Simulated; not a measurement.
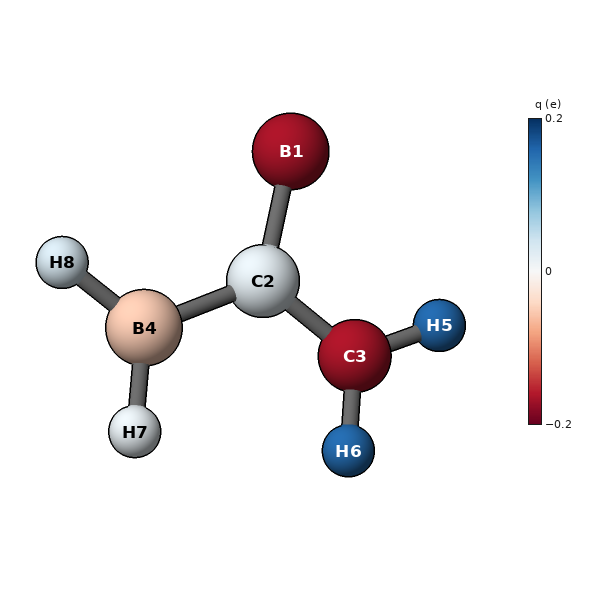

Atoms are coloured by their Mulliken charges. Computed geometry: PBE0-D4/def2-TZVP optimisation. No frequency run is at hand to confirm it as a minimum. Level of theory: RKS PBE0-D4/def2-TZVP.

Q: Which atom carries the highest charge (most positive or least negative)?

A: H5 (0.16 e).

Q: And the lowest?

A: B1, C3 (−0.16 e).

List the Mulliken charges.

```
atom  value (e)
  B1      −0.16
  C2       0.02
  C3      −0.16
  B4      −0.05
  H5       0.16
  H6       0.15
  H7       0.02
  H8       0.03
```

Mulliken values depend strongly on the basis set and can even reverse the polarity of a bond.

Cost: the PBE0-D4/def2-TZVP run behind this (8 atoms in its input) took 14 s on 2 threads of Arm Neoverse V2. The host was shared, so the time is rough. The program was a development build.
